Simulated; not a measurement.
# Simulated STM of Mo(110)-(2x2)-Cu, hollow site, part 2 of 3

Aim: Tersoff-Hamann images and vacuum spectra of Mo(110)-(2x2)-Cu, hollow site.

Plane-wave DFT, PBE, built-in PAW (the session's first sound run).

So far, work function, upper face (eV): step 2 (relaxing the slab) 4.06.

## (3) Images and spectra

This step: plane-wave DFT, PBE, built-in PAW; Tersoff-Hamann images.

In the Tersoff-Hamann model the current follows the density of the states between the Fermi level and the bias, at the tip's place. That density is a faint tail, so the mesh is dense, empty bands are added and converged tightly, and narrow windows give the spectrum.

input.yaml reads:

```yaml
crystal:
  lattice:
    - [5.4559600438, 0.0, 0.0]
    - [1.8186533479, 5.1439284598, 0.0]
    - [0.0, 0.0, 26.1746883198]
  atoms:
    - { symbol: Mo, position: [0.0, 0.0, 0.3247412117] }
    - { symbol: Mo, position: [0.0, 0.5, 0.3247412117] }
    - { symbol: Mo, position: [0.5, 0.0, 0.3247412117] }
    - { symbol: Mo, position: [0.5, 0.5, 0.3247412117] }
    - { symbol: Mo, position: [0.25, 0.25, 0.40983817] }
    - { symbol: Mo, position: [0.25, 0.75, 0.40983817] }
    - { symbol: Mo, position: [0.75, 0.25, 0.40983817] }
    - { symbol: Mo, position: [0.75, 0.75, 0.40983817] }
    - { symbol: Mo, position: [4.6021e-06, 4.6021e-06, 0.4942773534] }
    - { symbol: Mo, position: [1.28997e-05, 0.4999963953, 0.4958237713] }
    - { symbol: Mo, position: [0.4999963953, 1.28997e-05, 0.4958237713] }
    - { symbol: Mo, position: [0.4999980871, 0.4999980871, 0.4960072645] }
    - { symbol: Mo, position: [0.2514953287, 0.2514953287, 0.5799247522] }
    - { symbol: Mo, position: [0.241424082, 0.7586541313, 0.5775300796] }
    - { symbol: Mo, position: [0.7586541313, 0.241424082, 0.5775300796] }
    - { symbol: Mo, position: [0.7485421614, 0.7485421614, 0.5799123594] }
    - { symbol: Cu, position: [0.500141081, 0.500141081, 0.6514898257] }
kpoints:
  mp_grid: { grid: [12, 12, 1] }
hamiltonian:
  xc: pbe
scf:
  occupations: { method: fermi_dirac, width: 0.05 }
  convergence: { dr2_threshold: 1.0e-09 }
  n_extra_bands: 33
efield:
  axis: 3
  dipole_correction: true
  ramp_position: 0.97
  ramp_width: 0.06
output:
  band_densities:
    - { e_range: [-0.05, 0] }
    - { e_range: [-0.4, 0] }
    - { e_range: [-1.2, 0] }
    - { e_range: [0, 0.05] }
    - { e_range: [0, 0.4] }
    - { e_range: [0, 1.2] }
    - { e_range: [-2.0, -1.8] }
    - { e_range: [-1.8, -1.6] }
    - { e_range: [-1.6, -1.4] }
    - { e_range: [-1.4, -1.2] }
    - { e_range: [-1.2, -1.0] }
    - { e_range: [-1.0, -0.8] }
    - { e_range: [-0.8, -0.6] }
    - { e_range: [-0.6, -0.4] }
    - { e_range: [-0.4, -0.2] }
    - { e_range: [-0.2, 0.0] }
    - { e_range: [0.0, 0.2] }
    - { e_range: [0.2, 0.4] }
    - { e_range: [0.4, 0.6] }
    - { e_range: [0.6, 0.8] }
    - { e_range: [0.8, 1.0] }
    - { e_range: [1.0, 1.2] }
    - { e_range: [1.2, 1.4] }
    - { e_range: [1.4, 1.6] }
    - { e_range: [1.6, 1.8] }
    - { e_range: [1.8, 2.0] }
  band_residual_tolerance: 0.0001
  dos: { projected: true, e_range: [-5, 4] }
  write_potential: true
  write_density: true
  volumetric_format: npy
```

The run is started by

```sh
> dft run input.yaml --threads 4 --pin off --max-ram 12288MiB --backend cpu --events-out ev --progress --plain --runs-dir out
```

Numbers of over 12 decimals in the logs are rounded to 6 here.

What it wrote:

```text
[...]
Crystal: 17 atoms, lattice volume = 734.594 Å³
Basis set: ecut = 420 eV, 14319 PW (Γ)
Bands: 155, of which v1, the nominal top of the filled ones, is band 122 counted from 1 (121 counted from 0)
Symmetry: 2 space group operations
[...]
k-points: 43 of 144 (time reversal used)
[...]
SCF iter   1: F=—  HF=-85911.401720 eV  |F-HF|=—  |Δ(HF+E_count)|=         —  Δρ=4.01e-3  dr2=9.03e-1  ethr=1.77e-3  p=0.096 e·Å  D=2.36e-2 V/Å  ΔV_dip=-0.62 eV  dr2_dipole=1.98e-1  V_vac-E_F(+/−)=4.24/4.86 eV  ⟨swp⟩=8.7  Hψ=31236  notcnv=0  defer=67
[...]
SCF iter  12: F=-85911.373558 eV  HF=-85911.373558 eV  |F-HF|=2.04e-10  |Δ(HF+E_count)|=   5.09e-9  Δρ=1.54e-7  dr2=2.83e-10  ethr=1.00e-12  p=0.090 e·Å  D=2.21e-2 V/Å  ΔV_dip=-0.58 eV  dr2_dipole=3.49e-11  V_vac-E_F(+/−)=4.07/4.65 eV  ⟨swp⟩=16.2  Hψ=23210  notcnv=0
SCF 1 converged in 12 iterations: F = -85911.373558 eV  dr2 = 2.83e-10
[...]
NSCF: frozen V_eff on 43 k-points
efield: sawtooth ramp at fractional position 0.9700 (kept from the solve that this one continues, or follows in the run), width 0.0600; the density the first Hamiltonian is built on has a dipole p = 0.090 e·Å; the dipole correction subtracts the counter field D = 2.21e-2 V/Å, which shifts the + side's vacuum level by -0.58 eV against the − side's; the planar-averaged density in the ramp window peaks in size at 4.4e-6 e/Å³
WARN: The output density's exchange-correlation potential varies sharply where the density is thin. Do not read a vacuum level from v_tot or v_xc, or from such a field of the output density. On a cell that repeats whose density bears no net charge and no dipole along the vacuum's axis use v_es (v_loc + v_h of the components); under efield.dipole_correction with no amplitude use v_es + v_field, which holds any externa [...]
SCF converged after 12 iterations
Free energy (F): -85911.373558 eV
[...]
Internal energy: -85911.245544 eV  (E = F + TS)
E sigma→0 (E₀):  -85911.309551 eV
Entropy (-TS):   -0.128014 eV (-7.530 meV/atom)
Fermi energy:    4.731978 eV
Dipole field:    D = 0.022077 V/Å  (p = 0.089624 e·Å, saw-weighted, corrected)
Work function:   Φ+ = 4.0743 eV   Φ− = 4.6521 eV
[...]
--- Band table (eV; the first three rows and the last of 43) ---
  k-point 0: bands = [... 118 lower, 5.3879, 5.4743, 5.6371, 5.6702, 5.6929, 5.7104, 5.7437, 5.8862, ... 29 higher]
  k-point 1: bands = [... 118 lower, 5.2280, 5.4048, 5.5338, 5.6369, 5.6603, 5.7395, 5.7545, 5.8369, ... 29 higher]
  k-point 2: bands = [... 118 lower, 5.0843, 5.2419, 5.3039, 5.3624, 5.4078, 5.6642, 5.7360, 5.7662, ... 29 higher]
  k-point 42: bands = [... 118 lower, 3.9720, 3.9844, 4.0192, 4.0339, 4.0813, 4.1977, 4.2551, 4.6325, ... 29 higher]
--- Band densities, each state counted as filled ---
  window                                       electrons  max residual (eV)  cut levels
  e_range: [-0.05, 0]                           0.694444             3.4e-6           0
  e_range: [-0.4, 0]                            5.500000             3.4e-6           0
  e_range: [-1.2, 0]                           16.638889             3.4e-6           0
  e_range: [0, 0.05]                            1.111111             8.3e-6           0
  e_range: [0, 0.4]                             7.305556             3.6e-5           0
  e_range: [0, 1.2]                            24.652778             4.9e-5           0
  e_range: [-2, -1.8]                           4.013889             1.2e-6           0
  e_range: [-1.8, -1.6]                         4.805556             1.1e-6           0
  e_range: [-1.6, -1.4]                         4.486111             1.7e-6           0
  e_range: [-1.4, -1.2]                         4.527778             1.9e-6           0
  e_range: [-1.2, -1]                           3.263889             1.5e-6           0
  e_range: [-1, -0.8]                           2.402778             1.5e-6           0
  e_range: [-0.8, -0.6]                         3.013889             2.0e-6           0
  e_range: [-0.6, -0.4]                         2.458333             2.3e-6           0
  e_range: [-0.4, -0.2]                         2.583333             2.2e-6           0
  e_range: [-0.2, 0]                            2.916667             3.4e-6           0
  e_range: [0, 0.2]                             3.069444             3.3e-5           0
  e_range: [0.2, 0.4]                           4.236111             3.6e-5           0
  e_range: [0.4, 0.6]                           4.180556             4.9e-5           0
  e_range: [0.6, 0.8]                           3.541667             4.5e-5           0
  e_range: [0.8, 1]                             4.958333             3.3e-5           0
  e_range: [1, 1.2]                             4.666667             4.8e-5           0
  e_range: [1.2, 1.4]                           4.958333             4.5e-5           0
  e_range: [1.4, 1.6]                           4.361111             4.3e-5           0
  e_range: [1.6, 1.8]                           6.236111             5.0e-5           0
  e_range: [1.8, 2]                             5.000000             5.8e-6           0
```

Elapsed: 10 min, on 4 threads of Arm Neoverse V1, shared host; peak memory 6 GiB.

In the SCF lines HF is the Harris–Foulkes energy and dr2 the Hartree energy of the density residual, in eV; the loop may stop once dr2 is under the threshold and the program's other checks hold. Hψ counts applications of the Hamiltonian.

This step gave:

- energy at zero smearing: -85911.3096 eV
- work function, upper face: 4.074 eV
- work function, lower face: 4.652 eV
- dipole along the normal: 0.08962 e·Å
- decay constant at -0.05 V: 1.132 Å⁻¹
- decay constant at -0.4 V: 1.153 Å⁻¹
- decay constant at -1.2 V: 1.160 Å⁻¹
- decay constant at +0.05 V: 1.120 Å⁻¹
- decay constant at +0.4 V: 1.106 Å⁻¹
- decay constant at +1.2 V: 1.020 Å⁻¹
- step between the vacuum levels: -0.5779 eV

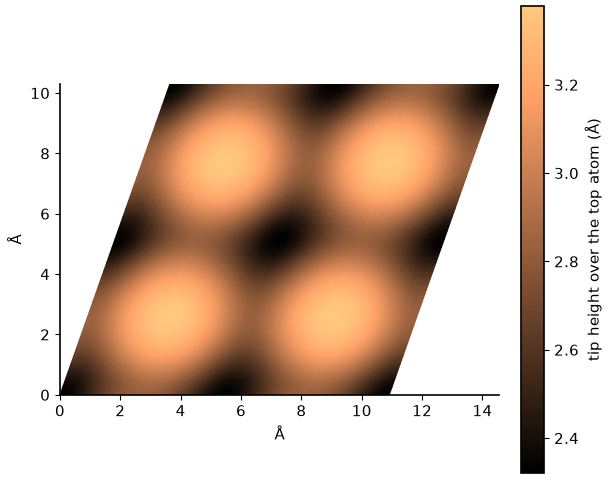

Tip height over the top atom over a1 and a2. Constant current at the density 9.302e-06 e/Å^3, sample bias +0.05 V. The cell is repeated, with its origin at the lower left corner.

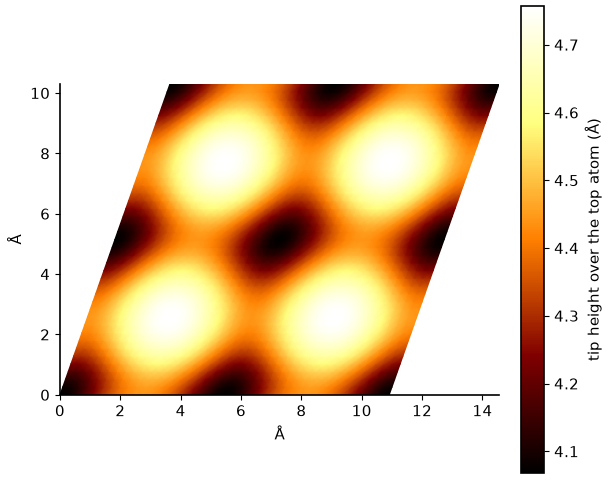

Tip height over the top atom over a1 and a2. Constant current at the density 3.286e-07 e/Å^3, sample bias +0.05 V. The cell is repeated, with its origin at the lower left corner.

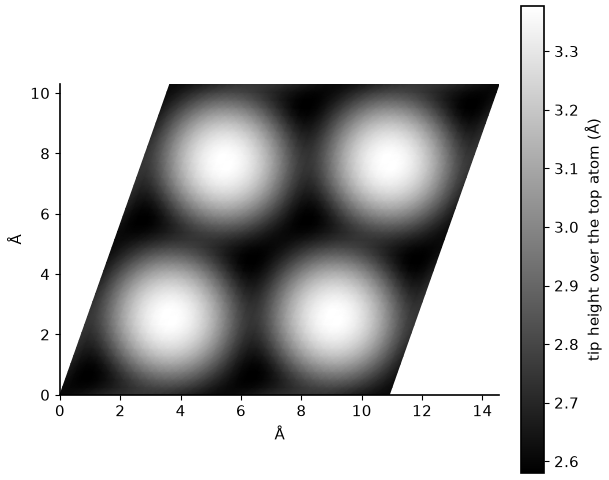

Tip height over the top atom over a1 and a2. Constant current at the density 4.255e-05 e/Å^3, sample bias -0.4 V. The cell is repeated, with its origin at the lower left corner.

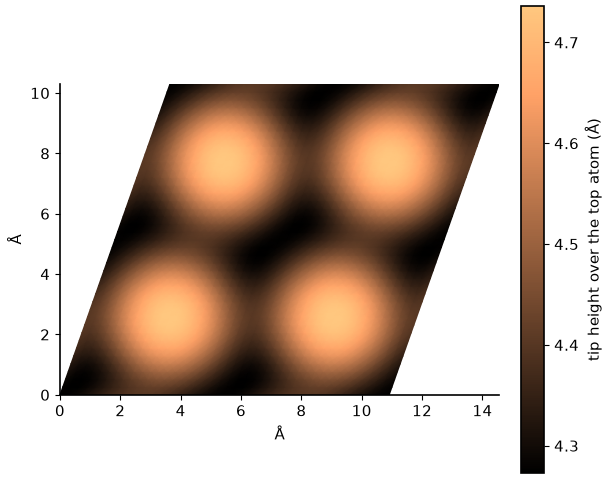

Tip height over the top atom over a1 and a2. Constant current at the density 2.539e-06 e/Å^3, sample bias -1.2 V. The cell is repeated, with its origin at the lower left corner.

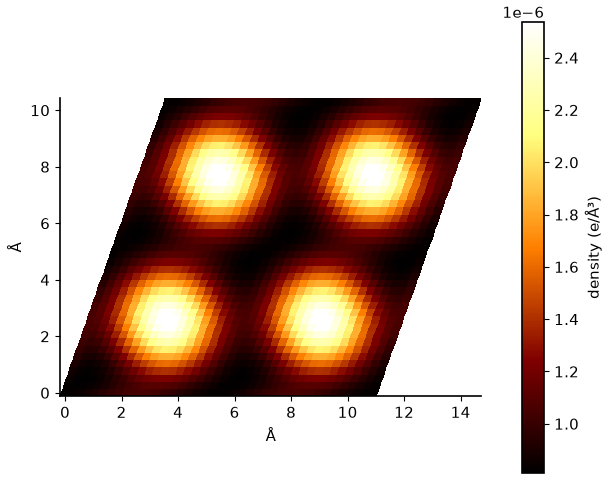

Density over a1 and a2. Constant height 4.5 Å over the top atom, sample bias -0.4 V. The cell is repeated, with its origin at the lower left corner.

The local density of states 4 A over the top atom by energy, zero at the Fermi level; values in e/(Å³ eV):

```
energy (eV)  mean over the cell  over Cu (atom 17)  over Mo (atom 13)
      -1.90              3.1e-6             6.4e-6             2.4e-6
      -1.70              1.1e-6             2.4e-6             9.3e-7
      -1.50              1.2e-6             2.3e-6             9.3e-7
      -1.30              3.1e-6             5.4e-6             2.5e-6
      -1.10              2.3e-6             3.8e-6             1.8e-6
      -0.90              2.0e-6             3.3e-6             1.7e-6
      -0.70              4.1e-6             7.4e-6             3.4e-6
      -0.50              1.1e-5             1.9e-5             8.8e-6
      -0.30              1.2e-5             2.4e-5             9.7e-6
      -0.10              9.4e-6             1.7e-5             7.1e-6
      -0.03              5.0e-6             8.2e-6             4.6e-6
       0.03              2.0e-5             3.8e-5             1.8e-5
       0.10              1.4e-5             2.8e-5             1.0e-5
       0.30              1.5e-5             2.6e-5             1.3e-5
       0.50              2.4e-5             4.6e-5             1.8e-5
       0.70              2.6e-5             4.9e-5             2.0e-5
       0.90              3.0e-5             5.6e-5             2.4e-5
       1.10              3.3e-5             6.4e-5             2.7e-5
       1.30              3.6e-5             7.3e-5             2.8e-5
       1.50              4.1e-5             9.2e-5             3.0e-5
       1.70              1.1e-4             2.2e-4             7.5e-5
       1.90              1.3e-4             2.9e-4             8.2e-5
```

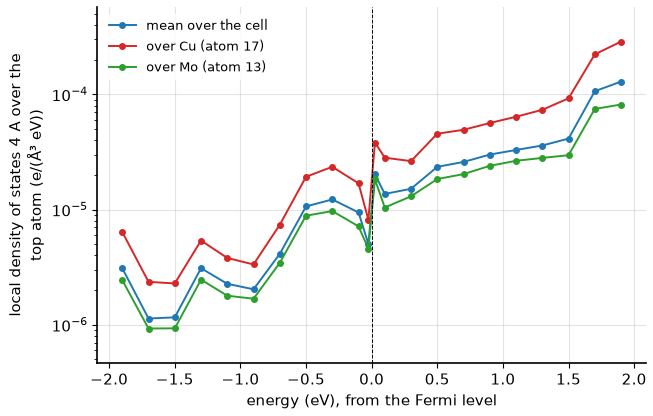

Local density of states 4 A over the top atom against energy.

States from 0 to 0.05 eV. Planar mean of the window's density against height over the top atom:

```
height over the top atom (Å)  planar mean of the window's density (e/Å³)
                        1.50                                      2.1e-4
                        1.75                                      1.3e-4
                        2.00                                      7.8e-5
                        2.25                                      4.6e-5
                        2.50                                      2.7e-5
                        2.75                                      1.6e-5
                        3.00                                      9.3e-6
                        3.25                                      5.4e-6
                        3.50                                      3.1e-6
                        3.75                                      1.8e-6
                        4.00                                      1.0e-6
                        4.25                                      5.8e-7
                        4.50                                      3.3e-7
                        4.75                                      1.9e-7
                        5.00                                      1.1e-7
                        5.25                                      6.0e-8
                        5.50                                      3.4e-8
                        5.75                                      1.9e-8
                        6.00                                      1.1e-8
                        6.25                                      6.2e-9
                        6.50                                      3.5e-9
                        6.75                                      2.0e-9
                        7.00                                      1.1e-9
                        7.25                                     6.4e-10
```

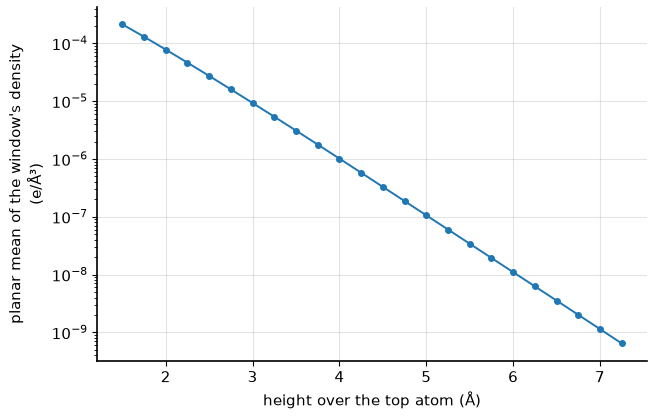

Planar mean of the window's density, plotted against height over the top atom.

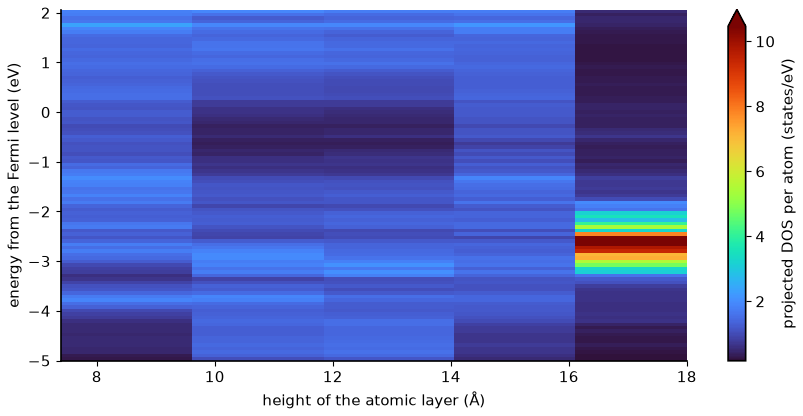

Projected DOS per atom over height of the atomic layer and energy from the Fermi level. Layers: Mo4 Mo4 Mo4 Mo4 Cu from below.

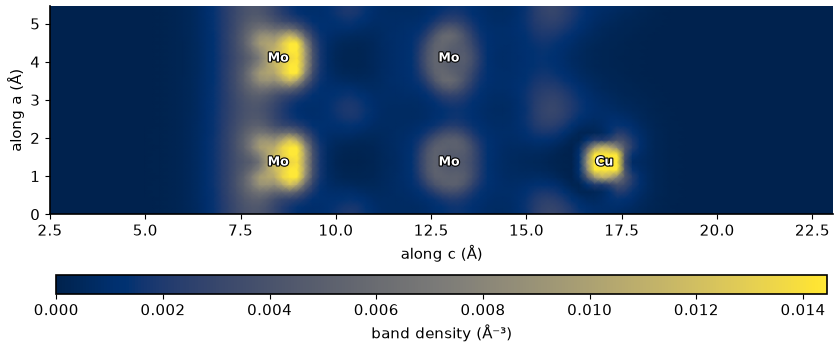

Band density in the ca plane at fractional y = 0.500, with atoms of Mo and Cu within 0.2 Å of it. The map starts off the cell's origin, so that atoms lie inside it. The far vacuum is left out of the map.

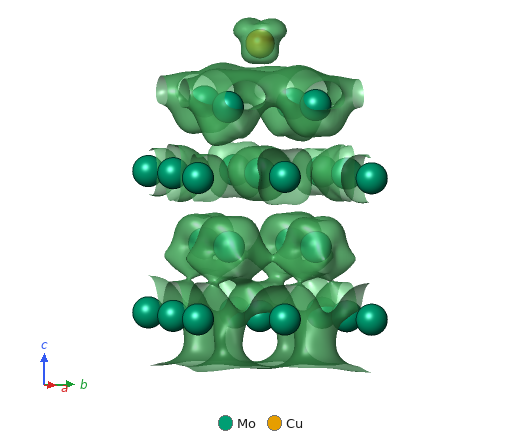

Surface of band density = 0.0019 Å⁻³, which holds about 70 % of the integral of its size.

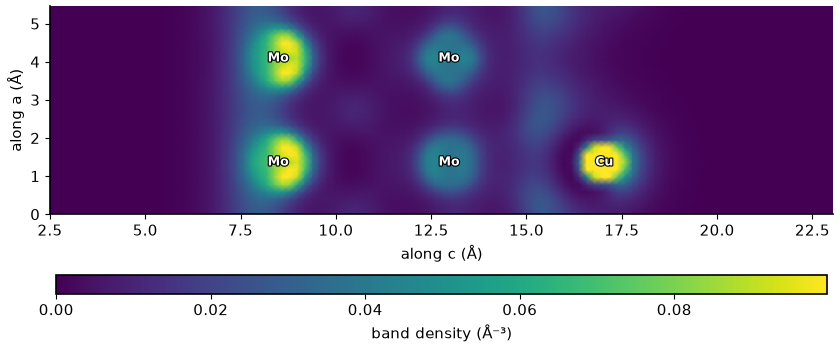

Band density in the ca plane at fractional y = 0.500, with atoms of Mo and Cu within 0.2 Å of it. The map starts off the cell's origin, so that atoms lie inside it. The far vacuum is left out of the map.

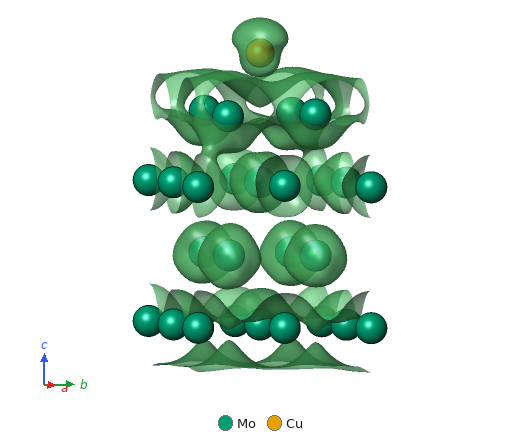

Surface of band density = 0.015 Å⁻³, which holds about 70 % of the integral of its size.

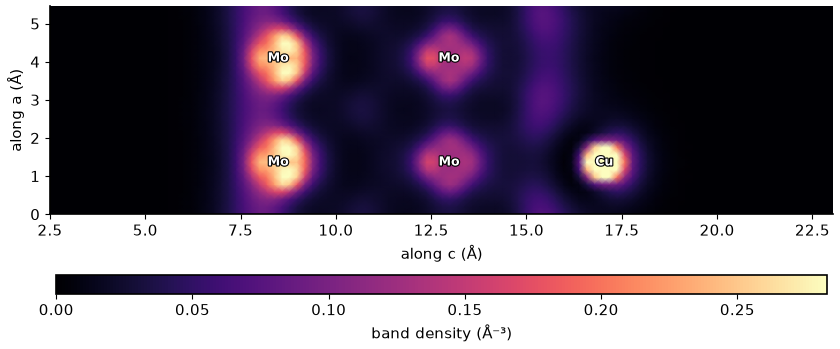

Band density in the ca plane at fractional y = 0.500, with atoms of Mo and Cu within 0.2 Å of it. The map starts off the cell's origin, so that atoms lie inside it. The far vacuum is left out of the map.

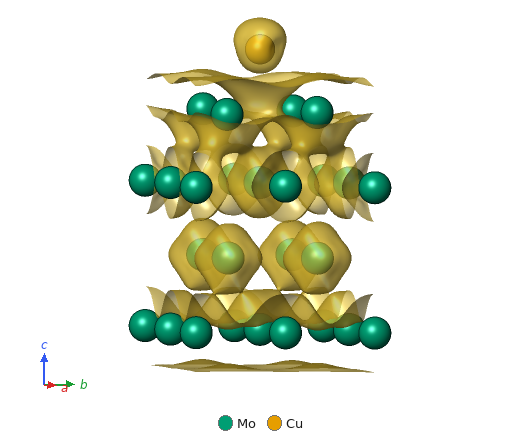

Surface of band density = 0.045 Å⁻³, which holds about 70 % of the integral of its size.

By hand: a state at energy E under a flat barrier decays with κ = 0.512 √(barrier in eV) Å⁻¹. For the window at +0.05 V the mean barrier is 4.07 − (+0.03) = 4.05 eV, so κ = 1.03 Å⁻¹ for states at the zone centre; the fit gives 1.12 Å⁻¹. It is larger, as for states with momentum along the surface, which decay faster.

Over the biases and setpoints the corrugation runs from 0.43 to 1.1 Å.

(Continued in part 3 of 3.)

[Logs are printed without paths, hosts, clocks, repeated set-up lines and the standing remarks that a program may print on its own settings, such as how far it seeks lower states.]

[Hosts, paths, dates, database ids (printed as entryN), source tags and the programs' standing remarks are cut or masked in the printed files.]
